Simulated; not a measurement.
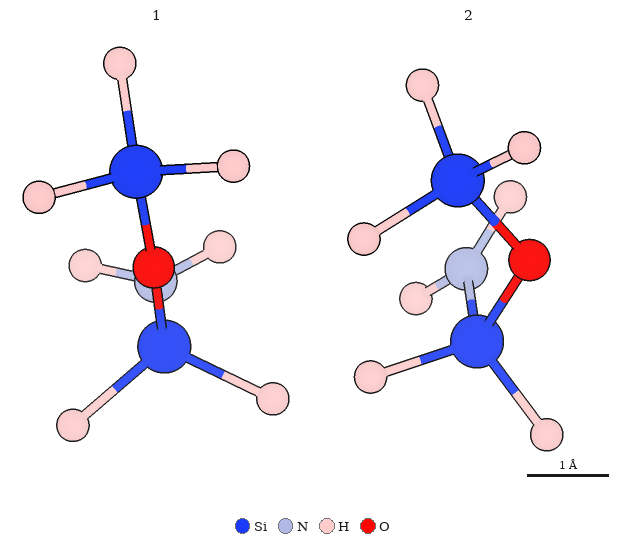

Two geometries of Si2NH7O, drawn at one scale. One is the start of a relaxation, the other its converged end. The picture is a ball-and-stick view, seen from a free direction.

Level of theory: RKS PBE0-D4/6-31G. Set-up: no spin polarisation; force threshold 0.02 eV/Å; at most 40 steps.

Which of the two is the end point?

Answer. Structure 1 is the relaxed one. The run prepares the start of a later molecular dynamics calculation, from a guessed geometry. Over 11 accepted moves (14 points after the start) the energy falls by 66.4 kJ/mol. The largest force component goes from 2.5 to 0.0043 eV/Å. The line search rejected the trial steps at points 9, 12, 13 of the run, counted from 0. The forces were under the threshold at step 8 (counted from 0), but the run went on from there. The largest move after the best rigid fit is that of an H atom, 0.82 Å. By element the largest moves are H 0.82 Å, O 0.80 Å, Si 0.24 Å, N 0.20 Å. Among the contacts that change: Si–Si 2.980 → 3.358 Å, N–Si 1.820 → 1.749 Å, H–N 1.060 → 1.007 Å, H–Si 1.460 → 1.507 Å. Bond angles that change, for instance: Si–O–Si 125.0° → 169.9°, N–Si–O 109.4° → 115.9°, H–N–H 120.0° → 114.1°. Among other motions, groups turn about N–Si by about 70°. Cost: 62 s on 1 thread of Intel(R) Xeon(R) Platinum 8259CL CPU @ 2.50GHz (Skylake/Cascade Lake), with other jobs on the host, peak memory 0.15 GiB.

Limits of the set-up: the basis has no polarisation functions, which atoms past neon need.
